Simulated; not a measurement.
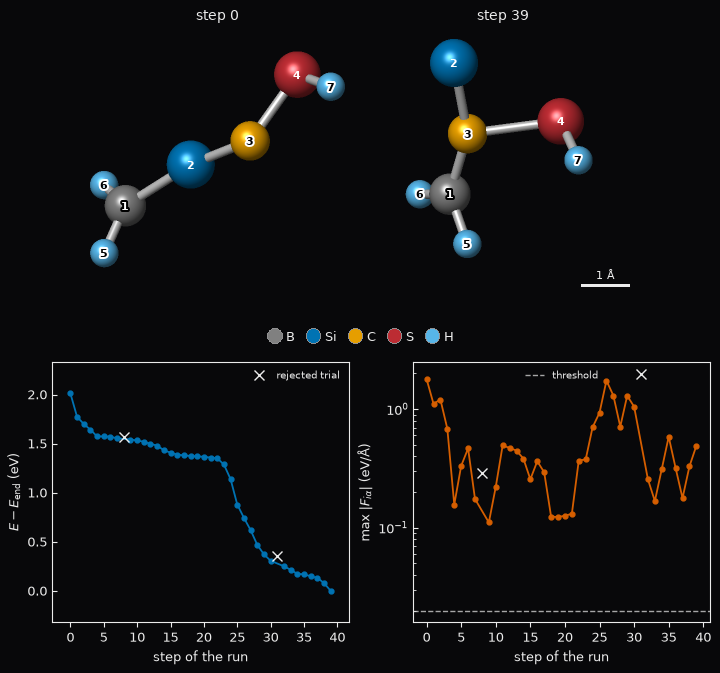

First and last geometry of a relaxation of CH3BSSi, with the history of the run. The picture is a ball-and-stick view, seen from a free direction.

The run prepares the start of a later molecular dynamics calculation, from a guessed geometry.

All numbers below come from RKS B3LYP/6-31G. (no spin polarisation; force threshold 0.02 eV/Å; at most 40 steps)

> What do the curves and the structures tell?

The relaxation stopped without meeting its thresholds, so the last structure isn't shown to be converged. It used up its limit of 40 steps. After 37 accepted moves (39 points after the start) the energy has fallen by 2.012 eV. Largest force component: 1.8 eV/Å at the start, 0.49 eV/Å at the end. The line search rejected the trial steps at points 8, 31 of the run, counted from 0. The largest move after the best rigid fit is that of Si2, 2.46 Å. By element the largest moves are Si 2.46 Å, H 1.88 Å, C 1.69 Å, S 1.26 Å, B 0.95 Å. Among the contacts that change: B1–C3 3.588 → 1.530 Å, B1–Si2 1.872 → 3.229 Å, Si2–S4 3.112 → 2.681 Å, C3–S4 1.724 → 1.991 Å. New bonds form: B1–C3 (3.59 → 1.53 Å). Bonds break: B1–Si2 (1.87 → 3.23 Å). Among the angles between lasting bonds that change: Si2–C3–S4 127.9° → 90.8°, C3–S4–H7 95.8° → 104.0°. Among other motions, groups turn about C3–S4 by about 80°. Cost: 71 s on 1 thread of Arm Neoverse V2, with other jobs on the host, peak memory 0.14 GiB.

```csv
step,"E − E(0), eV","largest force component, eV/Å",note
0,0.0000,1.7938,
1,-0.2391,1.1097,
2,-0.3115,1.2051,
3,-0.3700,0.6836,
4,-0.4387,0.1567,
5,-0.4388,0.3323,
6,-0.4419,0.4666,
7,-0.4581,0.1747,
8,-0.4481,0.2894,rejected
9,-0.4703,0.1108,
10,-0.4802,0.2209,
12,-0.5141,0.4701,
13,-0.5326,0.4476,
15,-0.6043,0.2561,
16,-0.6237,0.3636,
18,-0.6377,0.1242,
19,-0.6414,0.1230,
21,-0.6537,0.1310,
22,-0.6609,0.3689,
24,-0.8740,0.7041,
25,-1.1322,0.9329,
27,-1.3928,1.3034,
28,-1.5435,0.7123,
30,-1.7053,1.0500,
31,-1.6595,1.9946,rejected
33,-1.7968,0.1679,
34,-1.8386,0.3127,
36,-1.8629,0.3191,
37,-1.8789,0.1776,
39,-2.0118,0.4915,
```
